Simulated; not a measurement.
# Run report: LaIr5, single-point calculation

System: LaIr5 (6 atoms in the cell).
Method: DFT PBEsol, scalar-relativistic, plane waves, PAW, no spin polarisation.

The structure was built on a prototype by a generator; it need not be a known phase. Figures and captions count atoms from 1; the log counts them from 0 in places.

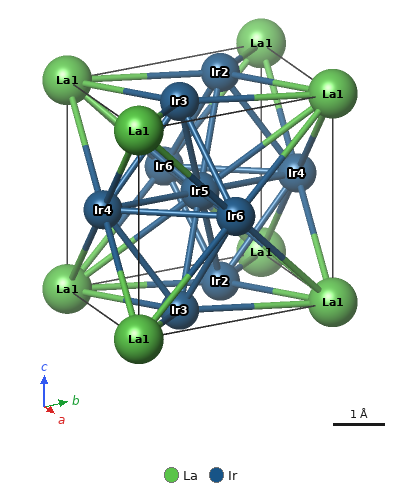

**Figure 1.** The structure as given in the input (ball-and-stick view of the cell of the calculation, seen slightly off an axis; atoms are numbered from 1 in the order of the input). An atom can appear more than once, as a periodic image.

Input:
```yaml
crystal:
  lattice:
    - [5.42247749, 0.0, 0.0]
    - [-2.71123875, 4.69600326, 0.0]
    - [0.0, 0.0, 4.19652606]
  atoms:
    - { symbol: La, position: [0.0, 0.0, 0.0] }
    - { symbol: Ir, position: [0.3333333333, 0.6666666667, 0.0] }
    - { symbol: Ir, position: [0.6666666667, 0.3333333333, 0.0] }
    - { symbol: Ir, position: [0.5, 0.0, 0.5] }
    - { symbol: Ir, position: [0.5, 0.5, 0.5] }
    - { symbol: Ir, position: [0.0, 0.5, 0.5] }
basis:
  ecutwfc: 420
kpoints:
  mp_grid: { grid: [6, 6, 4] }
hamiltonian:
  xc: pbesol
scf:
  occupations: { method: gaussian, width: 0.1 }
output:
  forces: true
  stress: true
  eigenvalues: true
```

Run as:
```bash
dft run input.yaml --threads 8 --pin off --max-ram 14336MiB --backend cpu --events-out ev --progress --plain --runs-dir out
```

The program's output:
```
Engine: dft, x86_64-unknown-linux-gnu
Pseudopotentials: kind: paw
Pseudopotential: La, paw, valence charge 11, recommended cutoff 420 eV (normal), La.paw
Pseudopotential: Ir, paw, valence charge 17, recommended cutoff 420 eV (normal), Ir.paw
Functional definition: PBEsol
  exchange = pbesol_x
  correlation = pbesol_c
Crystal: 6 atoms, lattice volume = 106.860 Å³
Basis set: ecut = 420 eV, 2061 PW (Γ), exchange–correlation on 80×80×60 points (8 copies of the dense FFT grid, shifted against one another)
Bands: 58, of which v1, the nominal top of the filled ones, is band 48 counted from 1 (47 counted from 0)
Symmetry: 24 space group operations
Space group: P6/mmm (ITA 191), of the structure as read, at distance tolerance 4.7e-5 Å
k-points: 21 of 144
Non-local potential: La, projectors of the file, l = 0: 3, l = 1: 2, l = 2: 2, l = 3: 3
Non-local potential: Ir, projectors of the file, l = 0: 3, l = 1: 2, l = 2: 2, l = 3: 1
PAW form: soft (Blöchl's): semilocal exchange-correlation on the pseudo side does not see the compensation charge
PAW frozen core: La, regenerated for the run's functional, and the local potential with it (the file was generated under x = pbe(κ = 0.804, μ = 0.2195149727645171), c = pbe(β = 0.06672455060314922))
PAW frozen core: Ir, regenerated for the run's functional, and the local potential with it (the file was generated under x = pbe(κ = 0.804, μ = 0.2195149727645171), c = pbe(β = 0.06672455060314922))
PAW one-centre angular grid: La, 590 points (default); XC on 64 Gauss nodes
PAW one-centre angular grid: Ir, 590 points (default); XC on 64 Gauss nodes
Initial density: superposition of atomic densities (neutral atoms: chi_scale 0, normalization atom), corrected by the library's trained network
Initial wavefunctions: pseudopotential atomic-orbital guess
Functional: x = pbesol(κ = 0.804, μ = 0.12345679012345678), c = pbesol(β = 0.046)
SCF iter   1: F=—  HF=-65157.745238 eV  |F-HF|=—  |Δ(HF+E_count)|=         —  Δρ=7.42e-3  dr2=6.28e-2  ethr=1.77e-3  ⟨swp⟩=4.2  Hψ=3897  notcnv=0
preconditioner: auto → Kerker (q_TF=auto, 2.680 Å⁻¹)  [metal: Δε(μ)=0.013 eV  Ē_g=6.686 eV  σ=0.100 eV  W_gap=0.07  n_scr=32 (ndim 8)  ℏωp=26.4 eV  f_vac=0.001  D(μ)=8.10/eV (n_scr^D=82)]
SCF iter   2: F=—  HF=-65157.739830 eV  |F-HF|=—  |Δ(HF+E_count)|=   5.41e-3  Δρ=3.80e-3  dr2=1.63e-2  ethr=6.54e-5  ⟨swp⟩=2.0  Hψ=1563  notcnv=0
SCF iter   3: F=—  HF=-65157.738554 eV  |F-HF|=—  |Δ(HF+E_count)|=   1.28e-3  Δρ=4.66e-4  dr2=2.30e-4  ethr=1.70e-5  ⟨swp⟩=2.0  Hψ=1700  notcnv=0
SCF iter   4: F=—  HF=-65157.738526 eV  |F-HF|=—  |Δ(HF+E_count)|=   2.76e-5  Δρ=1.01e-4  dr2=1.83e-5  ethr=2.39e-7  ⟨swp⟩=2.1  Hψ=2042  notcnv=0
SCF iter   5: F=—  HF=-65157.738514 eV  |F-HF|=—  |Δ(HF+E_count)|=   1.21e-5  Δρ=3.50e-5  dr2=1.31e-6  ethr=1.91e-8  ⟨swp⟩=2.0  Hψ=1696  notcnv=0
SCF iter   6: F=—  HF=-65157.738514 eV  |F-HF|=—  |Δ(HF+E_count)|=   7.14e-8  Δρ=8.43e-6  dr2=1.47e-7  ethr=1.04e-10  ⟨swp⟩=9.7  Hψ=5512  notcnv=0
SCF iter   7: F=-65157.738514 eV  HF=-65157.738514 eV  |F-HF|=1.24e-8  |Δ(HF+E_count)|=   3.29e-9  Δρ=2.76e-6  dr2=2.32e-8  ethr=1.04e-10  ⟨swp⟩=4.0  Hψ=3689  notcnv=0
SCF 1 converged in 7 iterations: F = -65157.738514 eV  dr2 = 2.32e-8
  greatest PAW one-centre occupation: 1.000 electrons in one spin orbital (limit 2), on the Ir atom at site 3 (counted from 0), in its partial waves of l = 0
```

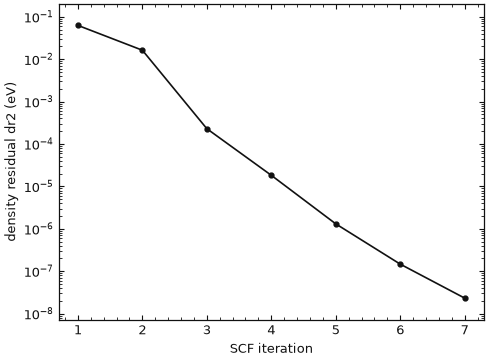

**Figure 2.** Convergence of the self-consistent field: density residual dr2 against the SCF iteration. The residual falls at every step.

```
SCF converged after 7 iterations
Free energy (F): -65157.738514 eV
Harris-Foulkes:  -65157.738514 eV  (|F-HF|=1.24e-8)
Internal energy: -65157.696887 eV  (E = F + TS)
E sigma→0 (E₀):  -65157.717701 eV
Entropy (-TS):   -0.041627 eV (-6.938 meV/atom)
Fermi energy:    19.968744 eV
--- Per-component energies (eV) ---
  E_band       = -778.427764
  E_kinetic    = 3305.996663
  E_local      = -8281.558439  (includes V_loc(G=0)·N_el)
  E_nonlocal   = 481.662100
  E_hartree    = 3299.550742
  E_xc         = -1468.908516
  E_vxc        = -1643.148743  (∫ρ·V_xc dr)
  E_paw        = -50774.280837  (= ΣΔE_a)
  E_vpaw       = -1240.487234  (= ΣTr[D̂ρ^β])
  E_aug_tail   = 0.000316  (compensation charges beyond the density's cutoff)
  E_ewald      = -11721.654849
  E_core_change = 1.495933  (= ΣΔE_core)
  E_smearing   = -0.041627  (= −TS)
  E_closure    = 0.000000  (closes the sum)
  Σ components = -65157.738514   (vs F -65157.738514, Δ=0.00e0)
--- Forces (eV/Å), atoms counted from 1 ---
  atom   1  La     0.00000000     0.00000000     0.00000000
  atom   2  Ir     0.00000000     0.00000000     0.00000000
  atom   3  Ir    -0.00000000    -0.00000000     0.00000000
  atom   4  Ir     0.00000000     0.00000000     0.00000000
  atom   5  Ir    -0.00000000     0.00000000     0.00000000
  atom   6  Ir     0.00000000    -0.00000000     0.00000000
  max |Σ_I F_I| component: 9.25e-18 eV/Å
--- Stress (GPa, compression-positive) ---
       -6.031070      -0.000000       0.000000
       -0.000000      -6.031070       0.000000
        0.000000       0.000000       3.485154
  P = ⅓ Tr σ = -2.8590 GPa (-28.590 kbar)
--- Band table (eV; the first three rows and the last of 21) ---
  k-point 0: bands = ["-72.1626", "-72.1216", "-72.1216", "-71.8824", "-71.8791", "-29.4985", "-29.4721", "-29.1078", "-29.1078", "-29.0452", "-29.0452", "-28.9995", "-28.7340", "-28.7340", "-28.6782", "-28.6782", "-28.6093", "-28.6022", "-28.5591", "-28.5591", "-11.5900", "4.5076", "4.5076", "4.7500", "10.5633", "13.2855", "14.5834", "14.5834", "14.9501", "14.9501", "15.1307", "15.2540", "15.2540", "15.4582", "16.0301", "16.8923", "16.8923", "18.0780", "18.0780", "18.2052", "18.2052", "18.7782", "19.1234", "19.1234", "19.2249", "19.8763", "19.8763", "20.6806", "21.8161", "21.8637", "22.3145", "22.3145", "22.3293", "22.3293", "23.0708", "23.1012", "23.1012", "23.2140"]
  k-point 1: bands = ["-72.1591", "-72.1216", "-72.1216", "-71.8827", "-71.8824", "-29.5951", "-29.3745", "-29.1269", "-29.1269", "-29.0842", "-29.0842", "-28.8687", "-28.7371", "-28.7322", "-28.7322", "-28.6092", "-28.5931", "-28.5931", "-28.5863", "-28.5863", "-11.5798", "4.5082", "4.5082", "4.5568", "11.3303", "13.5100", "13.7275", "14.3228", "14.3228", "15.1702", "15.1702", "15.5667", "15.5667", "15.8572", "17.2522", "17.2522", "17.4968", "17.4968", "17.9966", "18.3411", "19.1012", "19.1543", "19.1543", "19.4339", "19.4339", "19.4490", "19.9353", "19.9353", "20.0157", "20.0157", "20.7661", "21.8652", "22.2760", "22.2760", "22.5985", "22.5985", "23.0087", "23.1722"]
  k-point 2: bands = ["-72.1555", "-72.1215", "-72.1215", "-71.8864", "-71.8823", "-29.6841", "-29.1881", "-29.1881", "-29.1115", "-29.0580", "-29.0580", "-29.0110", "-28.7718", "-28.7290", "-28.7290", "-28.6174", "-28.6174", "-28.6092", "-28.5285", "-28.5285", "-11.5696", "4.3764", "4.5087", "4.5087", "12.4639", "12.7871", "13.8922", "13.8922", "14.4281", "16.1122", "16.1122", "16.1311", "16.1849", "16.1849", "17.1081", "17.1081", "17.1188", "17.1564", "17.3770", "17.3770", "18.0166", "18.0166", "18.9860", "19.3565", "19.3565", "19.9676", "20.2841", "20.2841", "20.5164", "20.5164", "20.9720", "21.3378", "21.3378", "21.8667", "21.9523", "21.9523", "23.0542", "23.2634"]
  k-point 20: bands = ["-72.1386", "-72.1386", "-72.1216", "-71.8844", "-71.8844", "-29.4171", "-29.4171", "-29.1897", "-29.1512", "-29.1512", "-28.9761", "-28.8259", "-28.8259", "-28.8137", "-28.6930", "-28.6930", "-28.6113", "-28.5717", "-28.5717", "-28.5333", "-11.5657", "4.4250", "4.5092", "4.5092", "13.9486", "13.9486", "14.0385", "14.0385", "14.6273", "15.2576", "15.4512", "15.8278", "15.8278", "15.8666", "15.8666", "16.8918", "16.8918", "17.5937", "17.5937", "17.7800", "18.1538", "18.2855", "18.2855", "18.4036", "19.0842", "19.2958", "19.6534", "19.6534", "19.7909", "20.8445", "20.8445", "21.7570", "22.0116", "22.0116", "22.9545", "23.1062", "23.1062", "23.2990"]
```

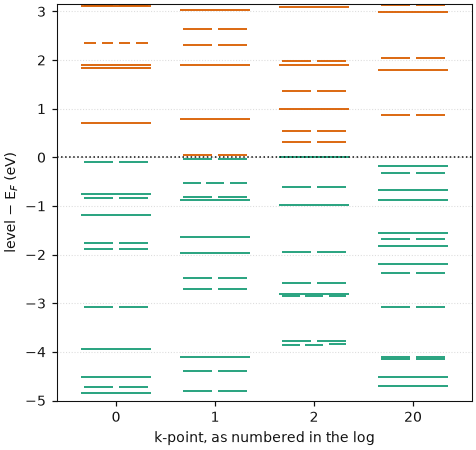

**Figure 3.** Kohn–Sham levels near the Fermi level (dotted) at the few k-points that the log prints; levels within 0.02 eV of each other stand side by side. The system is metallic on the full mesh.

Key numbers:

- outcome: converged
- space group (tolerance 0.01 Å): P6/mmm (191)
- electrons treated: 96
- free energy: −65157.7385 eV
- Fermi energy: 19.969 eV
- gap on the k-point mesh: none (metallic)
- pressure: −2.86 GPa
- largest force (length of the vector): under 0.001 eV/Å
- hardware: 8 threads of Intel Xeon (Granite Rapids), 32 GiB of memory available, shared host
- wall time: 0.7 s (CPU time 4 s)
- peak memory: 0.69 GiB

Notes:

Spin–orbit coupling is left out, which matters for Ir.
